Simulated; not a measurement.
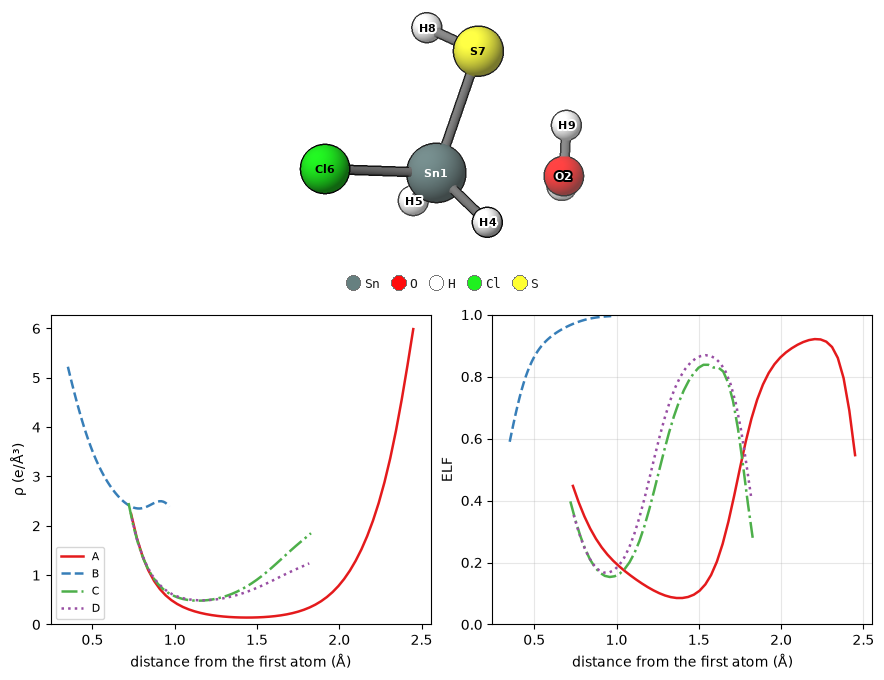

The picture shows: ClH3SSn···H2O. Electron density and ELF along straight lines between neighbouring atoms. The curves leave out the atomic cores. The structure is drawn too.

Core potentials replace the inner electrons of Sn.

Method: RKS B3LYP/def2-SVP.

Input file:

```
crystal:
  periodic: [false, false, false]
  atoms:
    - { symbol: Sn, position_ang: [-0.015235, -0.685976, -0.41417] }
    - { symbol: O, position_ang: [0.4727, 0.249624, 2.559393] }
    - { symbol: H, position_ang: [-0.366548, 0.335494, 3.031669] }
    - { symbol: H, position_ang: [1.274705, 0.415657, -0.584969] }
    - { symbol: H, position_ang: [-1.528853, -0.134232, 0.160206] }
    - { symbol: Cl, position_ang: [-0.518274, -1.489051, -2.606955] }
    - { symbol: S, position_ang: [0.821859, -2.601821, 0.853847] }
    - { symbol: H, position_ang: [-0.368633, -3.249602, 0.83219] }
    - { symbol: H, position_ang: [0.686479, -0.711693, 2.633788] }
basis:
  gaussian: { orbitals: def2-SVP }
hamiltonian:
  xc: b3lyp
relax:
  f_tol: 0.03
  max_steps: 50
output:
  orbitals: {}
```

Launched as:

```sh
dft run input.yaml --threads 2 --pin off --max-ram 3072MiB --backend cpu --events-out ev --progress --plain --runs-dir out
```

The fields are those of the run's last geometry, not of the input's.

### Which curve belongs to which contact (O–H, Sn–Cl, Sn–O and Sn–S)? The first atom named is at distance zero.

Curve A: Sn1···O2 (2.80 Å): the density falls to about 0.14 e/Å³ on the way; the ELF dips to about 0.10 between them. Curve B: O–H (0.97 Å): the density is about 3.7 e/Å³ at the midpoint; the ELF climbs to about 1 towards the hydrogen, as it does in any bond to H; an ordinary covalent bond to hydrogen. Curve C: Sn–Cl (2.40 Å): the density is about 0.49 e/Å³ at the midpoint; the ELF peaks at about 0.85 in the valence shell of Cl, 0.9 Å from its nucleus, and drops to about 0.15 between the two atoms. Curve D: Sn–S (2.46 Å): the density is about 0.5 e/Å³ at the midpoint; the ELF peaks at about 0.85 in the valence shell of S, 0.9 Å from its nucleus, and drops to about 0.15 between the two atoms.

Timing: a run of the B3LYP/def2-SVP relaxation behind this (9 atoms in its input) took 27 s of wall time on 2 threads of Arm Neoverse V1, with a peak memory of 0.24 GiB. The host was shared, so the time is rough. The program was a development build.
